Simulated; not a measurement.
**How the conductance of TiC/MgO/NbB2 changes with thickness**

Wanted: T(E), the conductance and its decay constant for TiC/MgO/NbB2. The lower electrode is TiC rock salt(111), the upper one NbB2 AlB2(0001); the barrier is MgO rock salt(111) (Mg and Mg faces). In the first transport cell, after relaxation, the nearest pair of electrode and barrier is Ti–Mg at 3.23 Å, at a slant, at the lower face and Nb–Mg at 3.15 Å, at a slant, at the upper one. All share a net of side 3.062 Å, which strains the lower electrode by +0.0 %, the upper one by -1.5 % and the barrier by +1.9 %, against typed lattice constants near PBE's. The first steps treat the bulk electrodes alone.

Program: an electronic-structure code. Level of theory: PBE DFT, plane waves, PAW files, in the first sound run; inputs show where later runs differ. Results are calculated unless marked as measured.

## (1) Set-up

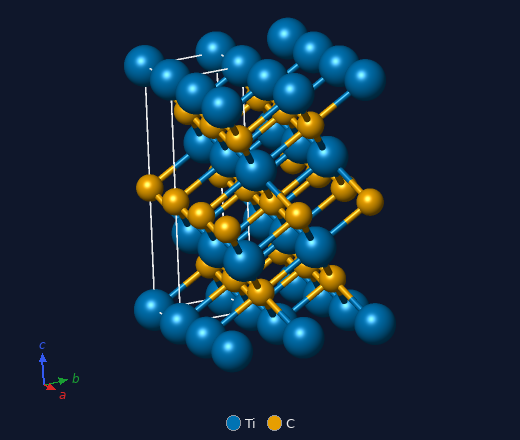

Start, viewed slightly off an axis; titanium blue, carbon orange. 3×2×1 cells are drawn. Bonds to atoms that aren't drawn are left out. Some periodic images of atoms are drawn too.

## (2) Layer spacing of the electrode, 6 atoms, electrode TiC rock salt(111)

The electrode is held to the junction's net and relaxed along the normal; its spacing is used for the ideal lead layers.

Input file input.yaml:

```yaml
crystal:
  lattice:
    - [3.062, 0.0, 0.0]
    - [-1.531, 2.6517697864, 0.0]
    - [0.0, 0.0, 7.4993896798]
  atoms:
    - { symbol: Ti, position: [0.0, 0.0, 0.0] }
    - { symbol: C, position: [0.3333333333, 0.6666666667, 0.1666666667] }
    - { symbol: Ti, position: [0.6666666667, 0.3333333333, 0.3333333333] }
    - { symbol: C, position: [0.0, 0.0, 0.5] }
    - { symbol: Ti, position: [0.3333333333, 0.6666666667, 0.6666666667] }
    - { symbol: C, position: [0.6666666667, 0.3333333333, 0.8333333333] }
kpoints:
  mp_grid: { grid: [12, 12, 4] }
scf:
  occupations: { method: fermi_dirac, width: 0.1 }
  max_iter: 150
hamiltonian:
  xc: pbe
relax:
  f_tol: 0.01
  max_steps: 40
  cell: { fix: [a, b, angles] }
```

Run with:

```
> dft run input.yaml --threads 4 --pin off --max-ram 18432MiB --backend cpu --events-out ev --progress --plain --runs-dir out
```

Then come: the strained electrode, 3 atoms, electrode NbB2 AlB2(0001); relaxing the interfaces; the open system: T(E); conductance, atomic planes in the barrier 5, gap between the electrodes 10.27 Å; conductance, 44 atoms; conductance, atomic planes in the barrier 9, gap between the electrodes 15.15 Å; conductance, atomic planes in the barrier 11, gap between the electrodes 17.6 Å; conductance on a fine mesh, atomic planes in the barrier 13, gap between the electrodes 20.04 Å; side by side; decay with thickness; A repeat with changed settings, 44 atoms; the same cell, other settings, 42 atoms. Settings of the main run: atomic planes in the barrier 7, cutoff 420 eV, 12×12×1 k-mesh, Fermi-Dirac occupations, smearing width 0.1 eV, left electrode TiC rock salt(111), right electrode NbB2 AlB2(0001), barrier MgO rock salt(111), barrier faces Mg and Mg faces, net side 3.062 Å, left strain 0.0001, right strain -0.0154, barrier strain 0.0189, gap between the electrodes 12.71 Å, lead length (17.22, 23.52) Å, alignment non-magnetic.

Q: Predict the decay constant β.

A fit of ln G against d gives β = 0.65 Å⁻¹, and step by step the slopes are 0.72, 0.65, 0.63 and 0.62 Å⁻¹. They agree within a fifth, so G falls as one exponential, by a factor of ten every 3.5 Å. At the Fermi level the layers of the barrier in the wide-window run (7 planes) hold from 0.0014 to 0.090 states an eV and atom. A semilocal functional narrows gaps, which tends to make the decay too slow.

```
1/G at 10.3 Å gap : 7.44 Ω um²
1/G at 20.0 Å gap : 4471 Ω um²
decay constant β  : 0.65 Å⁻¹
```

For band edges and narrow resonances between the energies solved the program's estimate reaches 238 %, so such features can't be ruled out. The program's largest other error estimate on these conductances is 38 %, from the mesh across the current, in the run that gave 2.3e10 S/m². No spin-orbit coupling, phonons, disorder or image charges enter; the interfaces are ordered, one cell wide and lattice-matched by strain. Semilocal gaps are too small, which can bring a band edge of the barrier nearer to the Fermi level than it is.

Measured cost of this study's runs, whether or not they are used above (PBE, cutoff 420 eV), all on 4 threads of Arm Neoverse V2, shared host:

| run | formula | atoms | k-mesh | wall time |
| --- | --- | --- | --- | --- |
| cell relaxation | TiC | 6 | 12×12×4 | 5.8 s |
| cell relaxation | NbB2 | 3 | 12×12×9 | 2.8 s |
| relaxation of atoms | Mg4Ti2Nb2B4C2O3 | 17 | 8×8×1 | 39 s |
| SCF, transmission and DOS | Mg4Ti8Nb8B14C7O3 | 44 | 12×12×1 | 3.2 min |
| SCF and transmission | Mg3Ti8Nb8B14C7O2 | 42 | 12×12×1 | 3.1 min |
| SCF and transmission | Mg4Ti8Nb8B14C7O3 | 44 | 12×12×1 | 3.3 min |
| SCF and transmission | Mg5Ti8Nb8B14C7O4 | 46 | 12×12×1 | 3.8 min |
| SCF and transmission | Mg6Ti8Nb8B14C7O5 | 48 | 12×12×1 | 4.5 min |
| SCF and transmission | Mg7Ti8Nb8B14C7O6 | 50 | 12×12×1 | 4.8 min |
| SCF, transmission and DOS (altered settings) | Mg4Ti8Nb8B14C7O3 | 44 | 12×12×1 | 3.5 min |
| SCF and transmission (altered settings) | Mg3Ti8Nb8B14C7O2 | 42 | 12×12×1 | 9.6 min |

[Logs are printed without paths, hosts, clocks, repeated set-up lines and the standing remarks that a program may print on its own settings, such as how far it seeks lower states.]

[Hosts, paths, dates, database ids (printed as entryN), source tags and the programs' standing remarks are cut or masked in the printed files.]
